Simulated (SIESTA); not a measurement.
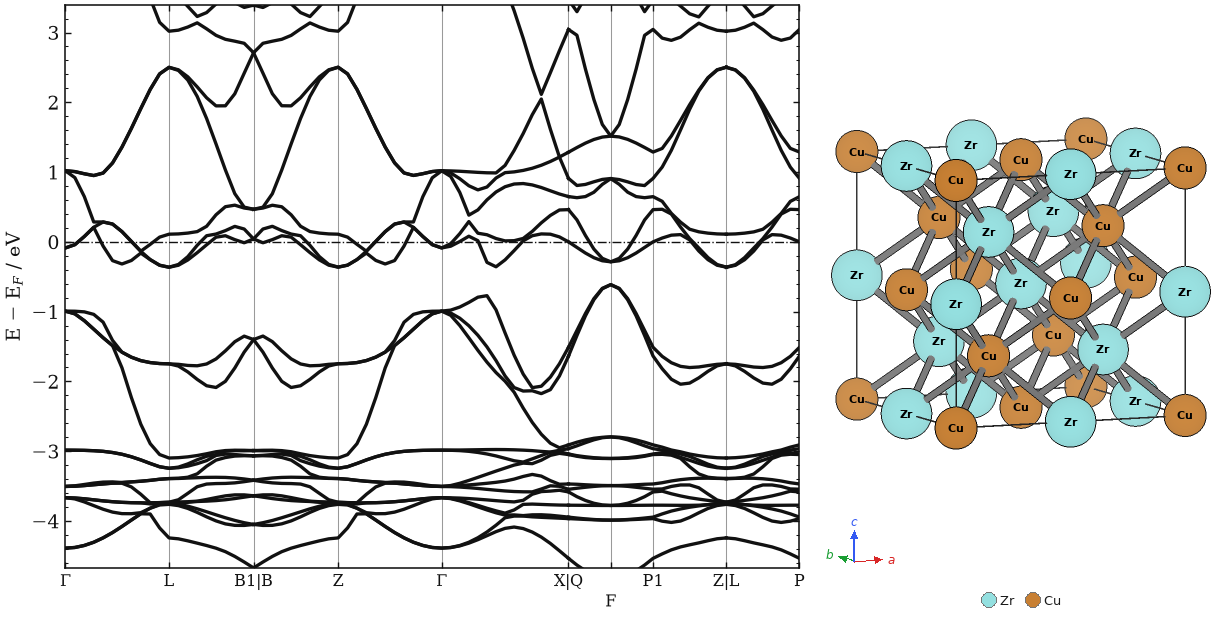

Band structure, beside the structure. Energies are counted from the Fermi level.

This input was run:

```
SystemName                      ZrCu
SystemLabel                     ZrCu
NumberOfSpecies                 2
NumberOfAtoms                   4
%block ChemicalSpeciesLabel
  1  40 Zr
  2  29 Cu
%endblock ChemicalSpeciesLabel

LatticeConstant                 1.0 Ang
%block LatticeVectors
     0.0004020000     3.2663340000     3.2663340000
     3.2663340000     0.0004020000     3.2663340000
     3.2663340000     3.2663340000     0.0004020000
%endblock LatticeVectors
AtomicCoordinatesFormat         Fractional
%block AtomicCoordinatesAndAtomicSpecies
     0.7500140000     0.7500140000     0.7500140000  1  Zr
     0.4999860000     0.4999860000     0.4999860000  1  Zr
    -0.0000180000    -0.0000180000    -0.0000180000  2  Cu
     0.2500180000     0.2500180000     0.2500180000  2  Cu
%endblock AtomicCoordinatesAndAtomicSpecies

%block kgrid.MonkhorstPack
    5   0   0  0.0
    0   5   0  0.0
    0   0   5  0.0
%endblock kgrid.MonkhorstPack
XC.Functional                   GGA
XC.Authors                      PBE
PAO.BasisSize                   DZP
PAO.EnergyShift                 0.002 Ry
Mesh.Cutoff                     800 Ry
OccupationFunction              FD
ElectronicTemperature           0.05 eV
MaxSCFIterations                120
SCF.MustConverge                false
SCF.Mixer.Method                Pulay
SCF.Mixer.Weight                0.25
SCF.Mixer.History               8
SCF.DM.Tolerance                5.0e-05
SCF.H.Tolerance                 1.0e-03 eV
WriteForces                     true
Charge.Mulliken                 end
Charge.Hirshfeld                end
Charge.Voronoi                  end
SaveRho                         true
SaveElectrostaticPotential      true
BandLinesScale                  ReciprocalLatticeVectors
%block BandLines
    1    0.000000   0.000000   0.000000  \Gamma
   11    0.500000   0.000000   0.000000  L
    9    0.500000   0.249969  -0.249969  B1
    1    0.750031   0.500000   0.249969  B
    9    0.500000   0.500000   0.500000  Z
   11    0.000000   0.000000   0.000000  \Gamma
   14    0.374985   0.000000  -0.374985  X
    1    0.625015   0.374985   0.000000  Q
    5    0.500000   0.500000   0.000000  F
    5    0.625015   0.625015   0.249969  P1
    8    0.500000   0.500000   0.500000  Z
    1    0.500000   0.000000   0.000000  L
    8    0.750031   0.374985   0.374985  P
%endblock BandLines
```

System: ZrCu, space group Fd-3m, 4 atoms in the primitive cell, relaxed by the run before.

SIESTA; PBE, PseudoDojo 0.4 standard (PBE files), converted to PSML, DZP (energy shift 0.002 Ry) basis, no spin polarisation, no spin-orbit coupling, 5×5×5 k mesh, Fermi-Dirac smearing of 0.05 eV.

> Metal, semiconductor or insulator?

A metal: bands cross the Fermi level along this path.

> Which levels at Γ lie nearest to the Fermi level?

At Γ the nearest levels lie 0.09 eV below and 1.02 eV above the Fermi level.

The basis of atomic orbitals isn't converged, which shifts gaps and empty levels. The cell is an invented one, not a known crystal. Bands are joined in order of energy, so crossings between the computed points show as narrow gaps.

Run time: the PBE band structure behind this (4 atoms in its input) took 2.6 min of wall time on one thread of Arm Neoverse V2. Command: `siesta < ZrCu.fdf > ZrCu.out 2>&1`. The host was shared with other jobs.
